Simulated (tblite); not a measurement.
## Saddle-point search, with input and output: C₅H₈BFO₂

System: C₅H₈BFO₂.
Method: GFN2-xTB saddle search (eigenvector following) and harmonic vibrations, gas phase (tblite 0.8.0).

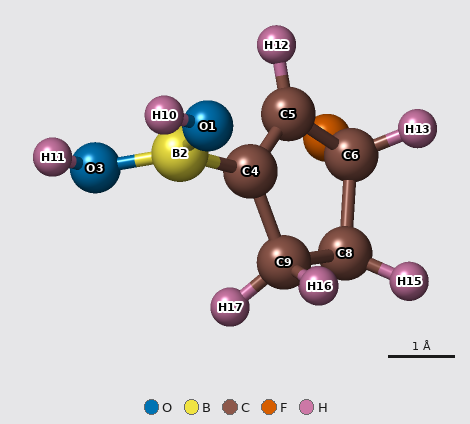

**Figure 1.** The structure as given in the input (ball-and-stick view, seen at a tilt; atoms are numbered from 1 in the order of the input). Bond lengths as drawn: B–C 1.58 Å, B–O 1.35 Å, C–C 1.33 to 1.54 Å, C–F 1.39 Å, C–H 1.08 to 1.10 Å and H–O 0.96 Å.

Input file:
```
{"job": {"xc": "GFN2-xTB", "basis": "xTB", "kind": "saddle"}, "charge": 0, "multiplicity": 1}
O     -2.694051    -0.934143     0.505921
B     -1.970373     0.040070    -0.092557
O     -2.504551     1.012117    -0.864974
C     -0.403264     0.029325     0.096043
C      0.297219     0.508310     1.116395
C      1.777632     0.347812     0.939591
F      2.416097     1.582495     0.981456
C      1.933948    -0.293658    -0.445572
C      0.506594    -0.578632    -0.943658
H     -3.644696    -0.916093     0.382758
H     -3.455804     1.015424    -0.982308
H     -0.097370     0.994591     1.990636
H      2.240475    -0.230506     1.749904
H      2.439222     0.418249    -1.096941
H      2.532265    -1.201275    -0.400179
H      0.312494    -1.650625    -1.011711
H      0.314163    -0.143462    -1.924805
```

The first line tells a small driver script what to run in tblite; the rest is the geometry in Å.

Run on 1 CPU thread, shared host.

Launch command:
```bash
OMP_NUM_THREADS=1 python <driver script> task.json out
```

Log:
```
step      E/eV     max force
  0    -787.79014   0.0198
  1    -787.79040   0.0851
  2    -787.79054   0.0215
  3    -787.79073   0.0211
  4    -787.79090   0.0432
  5    -787.79102   0.0798
  6    -787.79163   0.0218
  7    -787.79162   0.0100
  8    -787.79161   0.0075
  9    -787.79161   0.0030
lowest wavenumbers (cm-1): -39.1 70.3 88.6 126.1 224.2 308.3
```

Trajectory as extended XYZ (Å, eV, eV/Å), 10 frames, from step=0 to step=9:
```
17
Properties=species:S:1:pos:R:3:forces:R:3 step=0 energy=-787.79014
O    -2.6941   -0.9341    0.5059    0.0040   0.0040   0.0150
B    -1.9704    0.0401   -0.0926    0.0110   0.0000   0.0020
O    -2.5046    1.0121   -0.8650   -0.0020  -0.0020  -0.0170
C    -0.4033    0.0293    0.0960   -0.0060  -0.0080  -0.0090
C     0.2972    0.5083    1.1164    0.0030   0.0090   0.0050
C     1.7776    0.3478    0.9396    0.0030  -0.0020  -0.0020
F     2.4161    1.5825    0.9815    0.0110  -0.0040   0.0160
C     1.9339   -0.2937   -0.4456    0.0010   0.0030  -0.0010
C     0.5066   -0.5786   -0.9437   -0.0040   0.0040   0.0060
H    -3.6447   -0.9161    0.3828   -0.0070  -0.0050   0.0030
H    -3.4558    1.0154   -0.9823   -0.0100   0.0040   0.0000
H    -0.0974    0.9946    1.9906   -0.0030   0.0010  -0.0100
H     2.2405   -0.2305    1.7499   -0.0030  -0.0060  -0.0030
H     2.4392    0.4182   -1.0969    0.0020  -0.0020  -0.0070
H     2.5323   -1.2013   -0.4002    0.0090   0.0060   0.0110
H     0.3125   -1.6506   -1.0117    0.0060  -0.0030  -0.0130
H     0.3142   -0.1435   -1.9248   -0.0150   0.0020   0.0040
17
Properties=species:S:1:pos:R:3:forces:R:3 step=1 energy=-787.79040
O    -2.6777   -0.9589    0.4573    0.0150   0.0430  -0.0200
B    -1.9707    0.0526   -0.1015   -0.0300   0.0010  -0.0060
O    -2.5223    1.0533   -0.8257    0.0130  -0.0440   0.0250
C    -0.4029    0.0447    0.0845    0.0120  -0.0110  -0.0150
C     0.2976    0.5484    1.0933    0.0270   0.0020   0.0030
C     1.7761    0.3378    0.9428    0.0240   0.0140   0.0250
F     2.4717    1.5392    1.0376   -0.0420  -0.0740  -0.0010
C     1.9334   -0.2748   -0.4555    0.0250  -0.0020  -0.0260
C     0.5074   -0.6124   -0.9266    0.0000  -0.0150  -0.0200
H    -3.6292   -0.9523    0.3387    0.0040   0.0020   0.0020
H    -3.4750    1.0527   -0.9331    0.0030  -0.0020  -0.0010
H    -0.0959    1.0685    1.9489    0.0100  -0.0120  -0.0210
H     2.1907   -0.2881    1.7474   -0.0240   0.0390  -0.0490
H     2.3867    0.4761   -1.1051   -0.0290  -0.0420   0.0340
H     2.5792   -1.1527   -0.4427   -0.0360   0.0530  -0.0020
H     0.3299   -1.6921   -0.9265    0.0150   0.0730   0.0000
H     0.3009   -0.2422   -1.9338    0.0140  -0.0270   0.0720
17
Properties=species:S:1:pos:R:3:forces:R:3 step=2 energy=-787.79054
O    -2.6831   -0.9445    0.4902   -0.0040  -0.0040   0.0110
B    -1.9705    0.0448   -0.0967    0.0080   0.0000   0.0010
O    -2.5166    1.0249   -0.8501   -0.0030   0.0050  -0.0130
C    -0.4028    0.0380    0.0885   -0.0040   0.0000   0.0010
C     0.2970    0.5277    1.1043   -0.0030   0.0020   0.0020
C     1.7763    0.3446    0.9407   -0.0040  -0.0030  -0.0030
F     2.4401    1.5638    1.0023    0.0110   0.0090   0.0080
C     1.9344   -0.2901   -0.4472   -0.0060   0.0030   0.0070
C     0.5079   -0.5869   -0.9402   -0.0020   0.0070   0.0090
H    -3.6344   -0.9359    0.3701   -0.0020   0.0010   0.0040
H    -3.4691    1.0259   -0.9579   -0.0010  -0.0010  -0.0030
H    -0.0982    1.0286    1.9696   -0.0020   0.0010   0.0000
H     2.2167   -0.2516    1.7505    0.0020  -0.0100   0.0060
H     2.4284    0.4295   -1.0980    0.0080   0.0140  -0.0120
H     2.5434   -1.1902   -0.4073    0.0150  -0.0110   0.0020
H     0.3170   -1.6599   -0.9911   -0.0020  -0.0210  -0.0040
H     0.3137   -0.1688   -1.9277   -0.0090   0.0070  -0.0180
17
Properties=species:S:1:pos:R:3:forces:R:3 step=3 energy=-787.79073
O    -2.6767   -0.9539    0.4711    0.0030   0.0120  -0.0020
B    -1.9706    0.0500   -0.1003   -0.0060   0.0000  -0.0010
O    -2.5234    1.0411   -0.8348    0.0040  -0.0120   0.0030
C    -0.4026    0.0444    0.0840    0.0030  -0.0030  -0.0040
C     0.2972    0.5431    1.0954    0.0070   0.0000   0.0010
C     1.7757    0.3406    0.9420    0.0060   0.0020   0.0060
F     2.4614    1.5466    1.0246   -0.0090  -0.0190   0.0020
C     1.9342   -0.2825   -0.4512    0.0060   0.0010  -0.0060
C     0.5081   -0.6001   -0.9335   -0.0010  -0.0040  -0.0050
H    -3.6283   -0.9492    0.3533   -0.0010   0.0030   0.0030
H    -3.4763    1.0398   -0.9397    0.0000  -0.0020  -0.0030
H    -0.0974    1.0565    1.9539    0.0020  -0.0030  -0.0040
H     2.1971   -0.2741    1.7494   -0.0060   0.0070  -0.0120
H     2.4076    0.4532   -1.1012   -0.0080  -0.0060   0.0070
H     2.5623   -1.1710   -0.4247   -0.0060   0.0140  -0.0030
H     0.3233   -1.6764   -0.9565    0.0040   0.0160   0.0010
H     0.3083   -0.2082   -1.9319    0.0020  -0.0080   0.0170
17
Properties=species:S:1:pos:R:3:forces:R:3 step=4 energy=-787.79090
O    -2.6763   -0.9657    0.4413    0.0140   0.0240  -0.0110
B    -1.9701    0.0538   -0.1026   -0.0150   0.0000  -0.0030
O    -2.5224    1.0638   -0.8120    0.0100  -0.0240   0.0140
C    -0.4025    0.0446    0.0842    0.0020  -0.0040  -0.0050
C     0.2986    0.5534    1.0899   -0.0040  -0.0010  -0.0030
C     1.7756    0.3376    0.9420    0.0040  -0.0010  -0.0050
F     2.4749    1.5331    1.0422    0.0010  -0.0030   0.0020
C     1.9328   -0.2718   -0.4572    0.0110  -0.0050  -0.0230
C     0.5076   -0.6204   -0.9211    0.0060  -0.0120  -0.0160
H    -3.6276   -0.9586    0.3220   -0.0050   0.0020   0.0020
H    -3.4750    1.0643   -0.9193   -0.0030  -0.0010  -0.0030
H    -0.0939    1.0793    1.9417    0.0010  -0.0030  -0.0040
H     2.1843   -0.2919    1.7441   -0.0020  -0.0030  -0.0030
H     2.3750    0.4843   -1.1074   -0.0190  -0.0270   0.0220
H     2.5866   -1.1429   -0.4490   -0.0230   0.0320  -0.0040
H     0.3343   -1.6997   -0.9077    0.0100   0.0420   0.0010
H     0.2980   -0.2633   -1.9312    0.0090  -0.0160   0.0390
17
Properties=species:S:1:pos:R:3:forces:R:3 step=5 energy=-787.79102
O    -2.6700   -0.9858    0.4000    0.0280   0.0660  -0.0350
B    -1.9696    0.0590   -0.1057   -0.0440  -0.0020  -0.0060
O    -2.5278    1.0922   -0.7779    0.0180  -0.0630   0.0400
C    -0.4022    0.0500    0.0824    0.0030  -0.0060  -0.0070
C     0.3003    0.5723    1.0803    0.0090  -0.0030  -0.0010
C     1.7759    0.3358    0.9411    0.0060   0.0060   0.0120
F     2.4972    1.5166    1.0588   -0.0170  -0.0250  -0.0010
C     1.9305   -0.2639   -0.4619    0.0040  -0.0030  -0.0130
C     0.5074   -0.6399   -0.9077   -0.0030  -0.0080  -0.0110
H    -3.6214   -0.9801    0.2806    0.0030   0.0030   0.0010
H    -3.4803    1.0902   -0.8866    0.0030  -0.0010  -0.0010
H    -0.0896    1.1146    1.9233    0.0050  -0.0090  -0.0120
H     2.1660   -0.3112    1.7400   -0.0080   0.0160  -0.0160
H     2.3441    0.5070   -1.1130   -0.0120  -0.0150   0.0130
H     2.6048   -1.1184   -0.4690   -0.0100   0.0150  -0.0030
H     0.3435   -1.7196   -0.8567    0.0080   0.0430   0.0010
H     0.2911   -0.3188   -1.9283    0.0070  -0.0150   0.0380
17
Properties=species:S:1:pos:R:3:forces:R:3 step=6 energy=-787.79163
O    -2.6700   -0.9945    0.3667    0.0050   0.0130  -0.0090
B    -1.9687    0.0620   -0.1085   -0.0090   0.0000  -0.0010
O    -2.5259    1.1122   -0.7519    0.0040  -0.0130   0.0100
C    -0.4018    0.0484    0.0823    0.0010  -0.0020  -0.0030
C     0.3015    0.5797    1.0748    0.0010   0.0000  -0.0010
C     1.7758    0.3334    0.9401    0.0020   0.0010  -0.0010
F     2.5065    1.5053    1.0722   -0.0020  -0.0040   0.0000
C     1.9284   -0.2540   -0.4678    0.0050  -0.0020  -0.0110
C     0.5083   -0.6595   -0.8945    0.0020  -0.0060  -0.0080
H    -3.6213   -0.9841    0.2469    0.0010   0.0000   0.0000
H    -3.4781    1.1128   -0.8635    0.0010   0.0000   0.0000
H    -0.0868    1.1323    1.9113    0.0010  -0.0010  -0.0020
H     2.1559   -0.3254    1.7334   -0.0010   0.0020  -0.0030
H     2.3102    0.5336   -1.1185   -0.0070  -0.0140   0.0100
H     2.6250   -1.0900   -0.4926   -0.0120   0.0130   0.0000
H     0.3576   -1.7383   -0.8075    0.0040   0.0210  -0.0010
H     0.2835   -0.3740   -1.9230    0.0050  -0.0070   0.0200
17
Properties=species:S:1:pos:R:3:forces:R:3 step=7 energy=-787.79162
O    -2.6762   -0.9747    0.4027   -0.0030  -0.0050   0.0040
B    -1.9688    0.0604   -0.1075    0.0040  -0.0010   0.0010
O    -2.5198    1.0904   -0.7867   -0.0020   0.0060  -0.0050
C    -0.4019    0.0455    0.0838    0.0000   0.0000   0.0000
C     0.3009    0.5694    1.0804    0.0010   0.0000   0.0000
C     1.7757    0.3287    0.9422    0.0030  -0.0010  -0.0010
F     2.5025    1.5024    1.0802   -0.0010  -0.0030   0.0000
C     1.9286   -0.2496   -0.4696    0.0050   0.0010  -0.0020
C     0.5089   -0.6516   -0.8997    0.0030  -0.0010  -0.0010
H    -3.6275   -0.9628    0.2826    0.0010   0.0000   0.0000
H    -3.4719    1.0924   -0.8990    0.0000   0.0000   0.0000
H    -0.0880    1.1144    1.9215    0.0000   0.0000   0.0010
H     2.1592   -0.3333    1.7311   -0.0010   0.0020  -0.0030
H     2.3114    0.5414   -1.1150   -0.0040  -0.0070   0.0060
H     2.6242   -1.0860   -0.4991   -0.0060   0.0080   0.0000
H     0.3595   -1.7308   -0.8234    0.0010   0.0000   0.0000
H     0.2834   -0.3563   -1.9246    0.0000   0.0000  -0.0010
17
Properties=species:S:1:pos:R:3:forces:R:3 step=8 energy=-787.79161
O    -2.6740   -0.9830    0.3863   -0.0030  -0.0060   0.0030
B    -1.9687    0.0612   -0.1080    0.0040   0.0000   0.0010
O    -2.5218    1.1004   -0.7713   -0.0020   0.0060  -0.0040
C    -0.4019    0.0463    0.0833    0.0000   0.0000   0.0000
C     0.3012    0.5740    1.0779    0.0000   0.0000   0.0000
C     1.7758    0.3304    0.9412    0.0010   0.0000   0.0000
F     2.5049    1.5025    1.0782    0.0000   0.0000   0.0000
C     1.9282   -0.2504   -0.4694    0.0010   0.0000  -0.0010
C     0.5088   -0.6562   -0.8966    0.0010  -0.0010  -0.0010
H    -3.6252   -0.9714    0.2660    0.0000   0.0000   0.0000
H    -3.4739    1.1022   -0.8836    0.0000   0.0000   0.0000
H    -0.0873    1.1228    1.9167    0.0000   0.0000   0.0000
H     2.1572   -0.3315    1.7311    0.0000   0.0000   0.0000
H     2.3079    0.5403   -1.1167   -0.0010  -0.0010   0.0010
H     2.6257   -1.0849   -0.4985   -0.0010   0.0020   0.0000
H     0.3603   -1.7351   -0.8132    0.0000   0.0010   0.0000
H     0.2828   -0.3677   -1.9233    0.0000  -0.0010   0.0010
17
Properties=species:S:1:pos:R:3:forces:R:3 step=9 energy=-787.79161
O    -2.6749   -0.9810    0.3895    0.0000  -0.0010   0.0010
B    -1.9687    0.0612   -0.1080    0.0010   0.0000   0.0000
O    -2.5208    1.0988   -0.7749    0.0000   0.0010  -0.0010
C    -0.4019    0.0459    0.0836    0.0000   0.0000   0.0000
C     0.3012    0.5731    1.0784    0.0000   0.0000   0.0000
C     1.7758    0.3296    0.9414    0.0010   0.0000   0.0000
F     2.5051    1.5013    1.0803    0.0000  -0.0010   0.0000
C     1.9280   -0.2491   -0.4700    0.0010   0.0000  -0.0010
C     0.5089   -0.6564   -0.8965    0.0010  -0.0010  -0.0010
H    -3.6261   -0.9690    0.2690    0.0000   0.0000   0.0000
H    -3.4729    1.1010   -0.8874    0.0000   0.0000   0.0000
H    -0.0872    1.1215    1.9174    0.0000   0.0000   0.0000
H     2.1570   -0.3337    1.7304    0.0000   0.0000  -0.0010
H     2.3058    0.5433   -1.1165   -0.0010  -0.0020   0.0020
H     2.6269   -1.0824   -0.5010   -0.0020   0.0020   0.0000
H     0.3614   -1.7353   -0.8123    0.0000   0.0010   0.0000
H     0.2823   -0.3687   -1.9233    0.0000   0.0000   0.0010
```

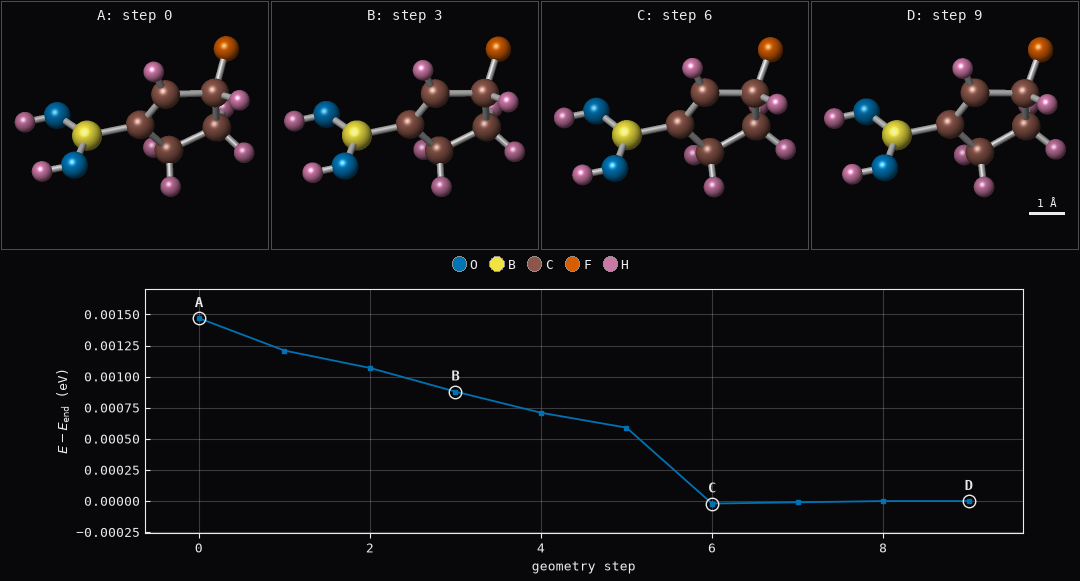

**Figure 2.** Frames of the saddle-point search (ball-and-stick view, seen at a tilt) above the curves, on which the letters mark them (steps are counted from 0).

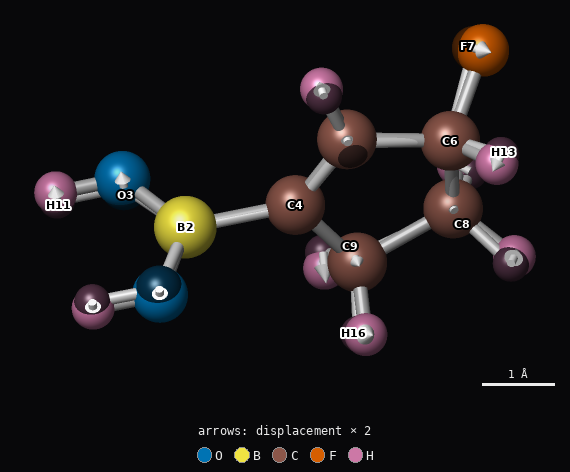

**Figure 3.** Start (faint) and end (solid) with the displacements as white arrows, magnified 2 times (ball-and-stick view, seen at a tilt). The two geometries are laid on each other by the best rigid fit. After 9 geometry steps the energy has fallen by 0.001 eV. Largest force component: 0.017 eV/Å at the start, 0.002 eV/Å at the end. The largest move after the best rigid fit is that of H17, 0.23 Å. Largest moves by element: H 0.23 Å, F 0.16 Å, O 0.13 Å, C 0.09 Å, B 0.03 Å. (Atoms are counted from 1 in the order of the input.)

Results in brief:

| quantity | value |
| --- | --- |
| outcome | converged |
| total energy | −787.7916 eV |
| point group | C1 |
| wall time | 3 s |
| peak memory | 0.2 GiB |

Hardware used: one thread of Intel Xeon Platinum 8488C. The machine was shared with other jobs.
